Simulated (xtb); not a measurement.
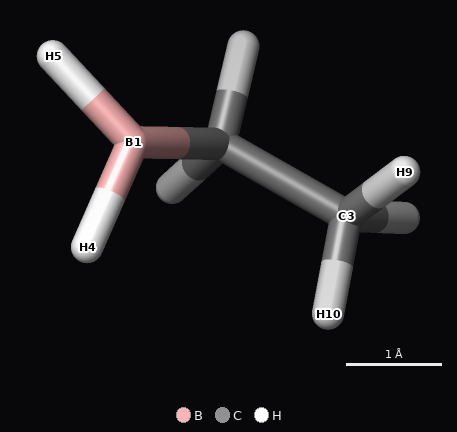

Figure 1. The structure (stick view, seen at a tilt; atoms are numbered from 1 in the order of the input).

**Frequency calculation of C2H7B (charge −1) (part 1 of 2)**

- system: C2H7B, charge −1, multiplicity 2, SMILES [BH2-]CC
- method: GFN2-xTB (xtb 6.7.1 later snapshot)

The geometry was optimised with GFN2-xTB.

## The program's output
```
* xtb version 6.7.1
   ID    Z sym.   atoms
    1    5 B      1
    2    6 C      2, 3
    3    1 H      4-10

           -------------------------------------------------
          |                Calculation Setup                |
           -------------------------------------------------

          program call               : xtb start.xyz --ptb -c -1 -u 1 --hess --raman
          coordinate file            : start.xyz
          omp threads                :                     1

           -------------------------------------------------
          |                 G F N 2 - x T B                 |
           -------------------------------------------------

      * Hamiltonian:
        H0-scaling (s, p, d)           1.850000    2.230000    2.230000
        zeta-weighting                 0.500000
      * Dispersion:
        s8                             2.700000
        a1                             0.520000
        a2                             5.000000
        s9                             5.000000
      * Repulsion:
        kExp                           1.500000    1.000000
        rExp                           1.000000
      * Coulomb:
        alpha                          2.000000
        third order                    shell-resolved
        anisotropic                    true
        a3                             3.000000
        a5                             4.000000
        cn-shift                       1.200000
        cn-exp                         4.000000
        max-rad                        5.000000

          ...................................................
          :                      SETUP                      :
          :.................................................:
          :  # basis functions                  19          :
          :  # atomic orbitals                  19          :
          :  # shells                           13          :
          :  # electrons                        19          :
          :  max. iterations                   250          :
          :  Hamiltonian                  GFN2-xTB          :
          :  restarted?                      false          :
          :  GBSA solvation                  false          :
          :  PC potential                    false          :
          :  electronic temp.          300.0000000     K    :
          :  accuracy                    1.0000000          :
          :  -> integral cutoff          0.2500000E+02      :
          :  -> integral neglect         0.1000000E-07      :
          :  -> SCF convergence          0.1000000E-05 Eh   :
          :  -> wf. convergence          0.1000000E-03 e    :
          :  Broyden damping             0.4000000          :
          :  net charge                         -1          :
          :  unpaired electrons                  1          :
          ...................................................

 iter      E             dE          RMSdq      gap      omega  full diag
   1     -9.1208248 -0.912082E+01  0.722E+00    6.49       0.0  T
   2     -9.2519851 -0.131160E+00  0.425E+00    7.69       1.0  T
   3     -9.2611404 -0.915531E-02  0.197E+00    7.41       1.0  T
   4     -9.2622587 -0.111826E-02  0.469E-01    7.14       1.0  T
   5     -9.2628466 -0.587939E-03  0.241E-01    6.91       1.0  T
   6     -9.2629504 -0.103810E-03  0.777E-02    6.99       1.0  T
   7     -9.2629518 -0.131704E-05  0.142E-02    7.00       2.2  T
   8     -9.2629518 -0.511732E-07  0.108E-02    7.01       2.9  T
   9     -9.2629527 -0.892158E-06  0.152E-03    7.01      20.8  T
  10     -9.2629527 -0.131108E-07  0.160E-04    7.00     197.8  T
  11     -9.2629527 -0.220357E-10  0.126E-04    7.00     251.8  T

   *** convergence criteria satisfied after 11 iterations ***

         #    Occupation            Energy/Eh            Energy/eV
      -------------------------------------------------------------
         1        2.0000           -0.4063562             -11.0575
       ...           ...                  ...                  ...
         4        2.0000           -0.2988284              -8.1315
         5        2.0000           -0.2422221              -6.5912
         6        2.0000           -0.2256452              -6.1401
         7        2.0000           -0.2078165              -5.6550
         8        2.0000           -0.1393428              -3.7917
         9        2.0000           -0.1380119              -3.7555
        10        1.0000            0.0538258               1.4647 (HOMO)
        11                          0.3112253               8.4689 (LUMO)
        12                          0.3417514               9.2995
        13                          0.3580899               9.7441
        14                          0.3608083               9.8181
        15                          0.3916113              10.6563
       ...                                ...                  ...
        19                          0.5610717              15.2675
      -------------------------------------------------------------
                  HL-Gap            0.2573994 Eh            7.0042 eV
             Fermi-level            0.0702163 Eh            1.9107 eV

 SCC (total)                   0 d,  0 h,  0 min,  0.004 sec
 SCC setup                      ...        0 min,  0.000 sec (  2.333%)
 Dispersion                     ...        0 min,  0.000 sec (  1.786%)
 classical contributions        ...        0 min,  0.000 sec (  0.265%)
 integral evaluation            ...        0 min,  0.000 sec (  9.999%)
 iterations                     ...        0 min,  0.002 sec ( 55.341%)
 molecular gradient             ...        0 min,  0.001 sec ( 25.282%)
 printout                       ...        0 min,  0.000 sec (  4.356%)

         :::::::::::::::::::::::::::::::::::::::::::::::::::::
         ::                     SUMMARY                     ::
         :::::::::::::::::::::::::::::::::::::::::::::::::::::
         :: total energy              -9.151260636044 Eh    ::
         :: gradient norm              0.000046113906 Eh/a0 ::
         :: HOMO-LUMO gap              7.004195343842 eV    ::
         ::.................................................::
         :: SCC energy                -9.262951496286 Eh    ::
         :: -> isotropic ES            0.159063910525 Eh    ::
         :: -> anisotropic ES          0.018303572812 Eh    ::
         :: -> anisotropic XC          0.005208165448 Eh    ::
         :: -> dispersion             -0.006092429356 Eh    ::
         :: repulsion energy           0.111690860242 Eh    ::
         :: add. restraining           0.000000000000 Eh    ::
         :: total charge              -1.000000000000 e     ::
         :::::::::::::::::::::::::::::::::::::::::::::::::::::

           -------------------------------------------------
          |                Numerical Hessian                |
           -------------------------------------------------
step length          :   0.00500
SCC accuracy         :   0.30000
Hessian scale factor :   1.00000
frozen atoms in %    :   0.00000    0
RMS gradient         :   0.00005
estimated CPU  time      0.00 min
Hessian matrix computed using GFN2-xTB.

           -------------------------------------------------
          |                      P T B                      |
           -------------------------------------------------

                              @@@ @

Calculating vibrational intensities using PTB ...
estimated CPU  time      0.03 min
... done.

writing file <hessian>, containing the non-mass-weighted Hessian matrix in atomic units (Eₕ/Bohr²).

 projected vibrational frequencies (cm⁻¹)
eigval :       -0.00    -0.00    -0.00    -0.00     0.00     0.00
eigval :      126.37   231.05   312.32   623.84   720.89   772.05
eigval :      847.60   993.53  1006.45  1047.06  1171.69  1259.08
eigval :     1281.30  1390.02  1520.99  1523.60  1530.78  1887.74
eigval :     2025.40  2596.66  2806.16  2831.23  2954.37  2979.05
           -------------------------------------------------
          |                Property Printout                |
           -------------------------------------------------

    * Orbital Energies and Occupations

         #    Occupation            Energy/Eh            Energy/eV
      -------------------------------------------------------------
         1        2.0000           -0.4063558             -11.0575
         2        2.0000           -0.3424895              -9.3196
         3        2.0000           -0.3011854              -8.1957
         4        2.0000           -0.2988282              -8.1315
         5        2.0000           -0.2422218              -6.5912
         6        2.0000           -0.2256448              -6.1401
         7        2.0000           -0.2078145              -5.6549
         8        2.0000           -0.1393410              -3.7917
         9        2.0000           -0.1380105              -3.7555
        10        1.0000            0.0538294               1.4648 (HOMO)
        11                          0.3112256               8.4689 (LUMO)
        12                          0.3417517               9.2995
        13                          0.3580901               9.7441
        14                          0.3608087               9.8181
        15                          0.3916124              10.6563
        16                          0.4327924              11.7769
        17                          0.4869917              13.2517
        18                          0.5435206              14.7899
        19                          0.5610745              15.2676
      -------------------------------------------------------------
                  HL-Gap            0.2573962 Eh            7.0041 eV
             Fermi-level            0.0702185 Eh            1.9107 eV

     #   Z          covCN         q      C6AA      α(0)
     1   5          2.690     0.047    20.867     7.671
     2   6          3.705    -0.111    22.771     6.822
     3   6          3.746    -0.065    21.816     6.662
     4   1          0.900    -0.321    26.534     8.060
     5   1          0.902    -0.319    26.216     8.011
     6   1          0.923    -0.072     4.667     3.378
     7   1          0.921    -0.081     4.939     3.476
     8   1          0.923    -0.048     4.048     3.146
     9   1          0.924    -0.020     3.422     2.893
    10   1          0.924    -0.012     3.274     2.830

 Mol. C6AA /au·bohr⁶  :       1175.135115
 Mol. C8AA /au·bohr⁸  :      22495.688208
 Mol. α(0) /au        :         52.948258

Wiberg/Mayer (AO) data.
largest (>0.10) Wiberg bond orders for each atom

 ---------------------------------------------------------------------------
     #   Z sym  total        # sym  WBO       # sym  WBO       # sym  WBO
 ---------------------------------------------------------------------------
     1   5      2.686 --     4      0.887     5      0.886     2      0.872
     2   6      3.829 --     3      1.004     6      0.981     7      0.964
                             1      0.872
     3   6      3.981 --     2      1.004    10      0.990     9      0.990
                             8      0.982
     4   1      0.897 --     1      0.887
     5   1      0.898 --     1      0.886
     6   1      0.995 --     2      0.981
     7   1      0.993 --     2      0.964
     8   1      0.998 --     3      0.982
     9   1      1.000 --     3      0.990
    10   1      1.000 --     3      0.990
 ---------------------------------------------------------------------------

Topologies differ in total number of bonds
Writing topology from bond orders to xtbtopo.mol
```

Timing: the xtb run behind this (10 atoms in its input) took 2.3 s on one thread of Arm Neoverse N1. Command: `xtb start.xyz --ptb -c -1 -u 1 --hess --raman | tee start.out`. The host was shared, so the time is rough.
